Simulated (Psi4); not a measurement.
## Single-point calculation, with input and output: PH

PH, multiplicity 3, computed with B2PLYP/6-31G*, UKS (Psi4 1.11).

The geometry comes from this level: GFN2-xTB.

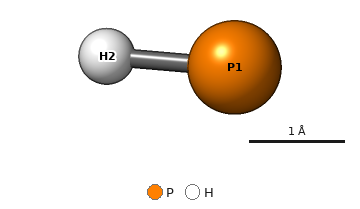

Fig. 1: The structure (ball-and-stick view, seen at a tilt; atoms are numbered from 1 in the order of the input). Bond lengths as drawn: H–P 1.40 Å.

## The input (hp.py)
```python
import psi4

psi4.set_memory(1600000000)
psi4.set_num_threads(1)
psi4.core.set_output_file('run.log', False)

m = psi4.geometry("""
0 3
P      0.00000000     0.00000000     0.00000000
H      0.00000000     0.00000000     2.64385913
units bohr
symmetry c1
""")

options = {'basis': '6-31G*', 'reference': 'uks', 'puream': True, 'scf_type': 'df', 'num_frozen_docc': 5, 'dft_radial_points': 250, 'dft_spherical_points': 1202, 'maxiter': 150}
psi4.set_options(options)

energy_value = psi4.energy('b2plyp')
print(f'total energy {energy_value:.8f} hartree = {energy_value * 27.211386:.5f} eV')
for k, v in sorted(psi4.core.scalar_variables().items()):
    print(f'{k:45s} {v:18.10f}')
```

Run on 1 thread of Intel Xeon (Granite Rapids), 64 GiB of memory available, shared host.

Launch command:
```bash
python hp.py
```

## The program's output
```
=> Loading Basis Set <=

    Name: 6-31G*
    Role: ORBITAL
    Keyword: BASIS

         ---------------------------------------------------------
                                   SCF
                              UKS Reference
                        1 Threads,   1525 MiB Core
         ---------------------------------------------------------

  ==> Geometry <==

    Molecular point group: c1
    Full point group: C_inf_v

    Geometry (in Bohr), charge = 0, multiplicity = 3:

       Center              X                  Y                   Z               Mass
    ------------   -----------------  -----------------  -----------------  -----------------
         P            0.000000000000     0.000000000000    -0.083315046572    30.973761998420
         H            0.000000000000     0.000000000000     2.560544083428     1.007825032230

  Running in c1 symmetry.

  Rotational constants: A = ************  B =      8.82345  C =      8.82345 [cm^-1]
  Rotational constants: A = ************  B = 264520.43248  C = 264520.43248 [MHz]
  Nuclear repulsion =    5.673524670733875

  Charge       = 0
  Multiplicity = 3
  Electrons    = 16
  Nalpha       = 9
  Nbeta        = 7

  ==> Algorithm <==

  SCF Algorithm Type is DF.
  DIIS enabled.
  MOM disabled.
  Fractional occupation disabled.
  Guess Type is SAD.
  Energy threshold   = 1.00e-06
  Density threshold  = 1.00e-06
  Integral threshold = 1.00e-12

  ==> Primary Basis <==

  Basis Set: 6-31G*
    Blend: 6-31G*
    Number of shells: 10
    Number of basis functions: 20
    Number of Cartesian functions: 21
    Spherical Harmonics?: true
    Max angular momentum: 2

  ==> DFT Potential <==

   => LibXC <=

    Version 7.1.2

   => Composite Functional: B2PLYP <=

    B2PLYP Double Hybrid Exchange-Correlation Functional

    Deriv               =              1
    GGA                 =           TRUE
    Meta                =          FALSE

    Exchange Hybrid     =           TRUE
    MP2 Hybrid          =           TRUE

   => Exchange Functionals <=

    0.4700     XC_GGA_X_B88

   => Exact (HF) Exchange <=

    0.5300               HF

   => Correlation Functionals <=

    0.7300     XC_GGA_C_LYP

   => MP2 Correlation <=

    0.2700       MP2

   => LibXC Density Thresholds  <==

    XC_GGA_C_LYP:  1.00E-14
    XC_GGA_X_B88:  1.00E-15

   => Molecular Quadrature <=

    Radial Scheme          =       TREUTLER
    Pruning Scheme         =           NONE
    Nuclear Scheme         =       TREUTLER

    Blocking Scheme        =         OCTREE
    BS radius alpha        =              1
    Pruning alpha          =              1
    Radial Points          =            250
    Spherical Points       =           1202
    Total Points           =         564653
    Total Blocks           =           3918
    Max Points             =            256
    Max Functions          =             20
    Weights Tolerance      =       1.00E-15

   => Loading Basis Set <=

    Name: (6-31G* AUX)
    Role: JKFIT
    Keyword: DF_BASIS_SCF

  ==> Integral Setup <==

  DFHelper Memory: AOs need 0.001 GiB; user supplied 0.816 GiB.
  SCF_SUBTYPE=INCORE selected. In-core MEM_DF algorithm will be used.
  Using in-core AOs.

  ==> MemDFJK: Density-Fitted J/K Matrices <==

    J tasked:                   Yes
    K tasked:                   Yes
    wK tasked:                   No
    Memory [MiB]:               835
    Algorithm:                 Core
    Schwarz Cutoff:           1E-12
    Mask sparsity (%):       0.0000
    Fitting Condition:        1E-10

   => Auxiliary Basis Set <=

  Basis Set: (6-31G* AUX)
    Blend: CC-PVDZ-JKFIT
    Number of shells: 45
    Number of basis functions: 135
    Number of Cartesian functions: 155
    Spherical Harmonics?: true
    Max angular momentum: 3

  Cached 100.0% of DFT collocation blocks in 0.302 [GiB].

  Minimum eigenvalue in the overlap matrix is 5.7879198445E-02.
  Reciprocal condition number of the overlap matrix is 1.9188230382E-02.
    Using symmetric orthogonalization.

  ==> Pre-Iterations <==

  SCF Guess: Superposition of Atomic Densities via on-the-fly atomic UHF (no occupation information).

   -------------------------
    Irrep   Nso     Nmo
   -------------------------
     A         20      20
   -------------------------
    Total      20      20
   -------------------------

  ==> Iterations <==

                           Total Energy        Delta E     RMS |[F,P]|

   @DF-UKS iter SAD:  -341.25344677385232   -3.41253e+02   0.00000e+00
   @DF-UKS iter   1:  -341.68754001453124   -4.34093e-01   4.44769e-03 ADIIS/DIIS
   @DF-UKS iter   2:  -341.69418380614104   -6.64379e-03   1.50660e-03 ADIIS/DIIS
   @DF-UKS iter   3:  -341.69495781672680   -7.74011e-04   3.66748e-04 ADIIS/DIIS
   @DF-UKS iter   4:  -341.69503611570241   -7.82990e-05   5.52563e-05 DIIS
   @DF-UKS iter   5:  -341.69503820608111   -2.09038e-06   1.02192e-05 DIIS
   @DF-UKS iter   6:  -341.69503827405225   -6.79711e-08   2.54389e-06 DIIS
   @DF-UKS iter   7:  -341.69503827910739   -5.05514e-09   1.03700e-06 DIIS
   @DF-UKS iter   8:  -341.69503828028894   -1.18155e-09   2.90823e-07 DIIS
  Energy and wave function converged.

  ==> Post-Iterations <==

   Electrons on quadrature grid:
      Nalpha   =    8.9999999996 ; deviation = -3.874e-10
      Nbeta    =    6.9999999996 ; deviation = -3.916e-10
      Ntotal   =   15.9999999992 ; deviation = -7.789e-10

   @Spin Contamination Metric:   8.819397672E-03
   @S^2 Expected:                2.000000000E+00
   @S^2 Observed:                2.008819398E+00
   @S   Expected:                1.000000000E+00
   @S   Observed:                1.000000000E+00

    Orbital Energies [Eh]
    ---------------------

    Alpha Occupied:

       1A    -78.285855     2A     -6.960910     3A     -5.015378
       4A     -5.015378     5A     -5.005169     6A     -0.721368
       7A     -0.403691     8A     -0.306163     9A     -0.306163

    Alpha Virtual:

      10A      0.110419    11A      0.272136    12A      0.354081
      13A      0.354557    14A      0.354557    15A      0.723136
      16A      0.723136    17A      0.739166    18A      0.739166
      19A      0.787123    20A      1.192957

    Beta Occupied:

       1A    -78.275338     2A     -6.949600     3A     -4.999397
       4A     -4.991077     5A     -4.991077     6A     -0.628103
       7A     -0.369023

    Beta Virtual:

       8A     -0.050119     9A     -0.050119    10A      0.136689
      11A      0.299282    12A      0.364411    13A      0.409814
      14A      0.409814    15A      0.800391    16A      0.800391
      17A      0.808296    18A      0.837009    19A      0.837009
      20A      1.206272

    Final Occupation by Irrep:
              A
    DOCC [     7 ]
    SOCC [     2 ]
    NA   [     9 ]
    NB   [     7 ]

  @DF-UKS Final Energy:  -341.69503828028894

   => Energetics <=

    Nuclear Repulsion Energy =              5.6735246707338751
    One-Electron Energy =                -483.4889502989196899
    Two-Electron Energy =                 147.3563650954021398
    DFT Exchange-Correlation Energy =     -11.2359777475052081
    Empirical Dispersion Energy =           0.0000000000000000
    VV10 Nonlocal Energy =                  0.0000000000000000
    Total Energy =                       -341.6950382802889408

  UHF NO Occupations:
  HONO-2 :    7  A 1.9958507
  HONO-1 :    8  A 1.0000000
  HONO-0 :    9  A 1.0000000
  LUNO+0 :   10  A 0.0041493
  LUNO+1 :   11  A 0.0002687
  LUNO+2 :   12  A 0.0000001
  LUNO+3 :   13  A 0.0000001

Computation Completed

Properties will be evaluated at   0.000000,   0.000000,   0.000000 [a0]

Properties computed using the SCF density matrix

 Multipole Moments:

 ------------------------------------------------------------------------------------
     Multipole            Electronic (a.u.)      Nuclear  (a.u.)        Total (a.u.)
 ------------------------------------------------------------------------------------

 L = 1.  Multiply by 2.5417464519 to convert [e a0] to [Debye]
 Dipole X            :         -0.0000000            0.0000000           -0.0000000
 Dipole Y            :         -0.0000000            0.0000000           -0.0000000
 Dipole Z            :         -1.0274020            1.3108184            0.2834164
 Magnitude           :                                                    0.2834164

 ------------------------------------------------------------------------------------

	total time  =          6 seconds =       0.10 minutes

   => Loading Basis Set <=

    Name: (6-31G* AUX)
    Role: RIFIT
    Keyword: DF_BASIS_MP2

	 --------------------------------------------------------
	                          DF-MP2
	      2nd-Order Density-Fitted Moller-Plesset Theory
	              UMP2 Wavefunction,   1 Threads

	 --------------------------------------------------------

	 --------------------------------------------------------
	                 NBF =    20, NAUX =    90
	 --------------------------------------------------------
	   CLASS    FOCC     OCC    AOCC    AVIR     VIR    FVIR
	   ALPHA       5       9       4      11      11       0
	    BETA       5       7       2      13      13       0
	 --------------------------------------------------------

	-----------------------------------------------------------
	 ==================> DF-MP2 Energies <====================
	-----------------------------------------------------------
	 Reference Energy          =    -341.6950382802889408 [Eh]
	 Singles Energy            =      -0.0000000000000000 [Eh]
	 Same-Spin Energy          =      -0.0170499132974819 [Eh]
	 Opposite-Spin Energy      =      -0.0682086355477509 [Eh]
	 Correlation Energy        =      -0.0852585488452328 [Eh]
	 Total Energy              =    -341.7802968291341585 [Eh]
	-----------------------------------------------------------
	 ================> DF-SCS-MP2 Energies <==================
	-----------------------------------------------------------
	 SCS Same-Spin Scale       =       0.3333333333333333 [-]
	 SCS Opposite-Spin Scale   =       1.2000000000000000 [-]
	 SCS Same-Spin Energy      =      -0.0056833044324940 [Eh]
	 SCS Opposite-Spin Energy  =      -0.0818503626573011 [Eh]
	 SCS Correlation Energy    =      -0.0875336670897951 [Eh]
	 SCS Total Energy          =    -341.7825719473787558 [Eh]
	-----------------------------------------------------------

    B2PLYP Energy Summary
    ---------------------
    DFT Reference Energy                  =  -341.6950382802889408
    Scaled MP2 Correlation                =    -0.0230198081882129
    @Final double-hybrid DFT total energy =  -341.7180580884771643

	total time  =          0 seconds =       0.00 minutes
```

## Standard output
```
total energy -341.71805809 hartree = -9298.62198 eV
B2PLYP DOUBLE-HYBRID CORRECTION ENERGY             -0.0230198082
B2PLYP TOTAL ENERGY                              -341.7180580885
CURRENT ENERGY                                   -341.7180580885
CURRENT REFERENCE ENERGY                         -341.6950382803
DD SOLVATION ENERGY                                 0.0000000000
DFT FUNCTIONAL TOTAL ENERGY                      -341.6950382803
DFT TOTAL ENERGY                                 -341.7180580885
DFT VV10 ENERGY                                     0.0000000000
DFT XC ENERGY                                     -11.2359777475
DOUBLE-HYBRID CORRECTION ENERGY                    -0.0230198082
GRID ELECTRONS ALPHA                                8.9999999996
GRID ELECTRONS BETA                                 6.9999999996
GRID ELECTRONS TOTAL                               15.9999999992
NUCLEAR REPULSION ENERGY                            5.6735246707
ONE-ELECTRON ENERGY                              -483.4889502989
PCM POLARIZATION ENERGY                             0.0000000000
PE ENERGY                                           0.0000000000
SCF ITERATION ENERGY                             -341.6950382803
SCF ITERATIONS                                      8.0000000000
SCF TOTAL ENERGY                                 -341.6950382803
TWO-ELECTRON ENERGY                               147.3563650954
XC GRID RADIAL POINTS                             250.0000000000
XC GRID SPHERICAL POINTS                         1202.0000000000
XC GRID TOTAL POINTS                           564653.0000000000
```

## Results in brief

- outcome: converged
- total energy: −341.718058 hartree
- SCF energy: −341.695038 hartree
- basis functions: 20
- ⟨S²⟩: 2.009
- wall time: 6.6 s
- peak memory: 0.58 GiB
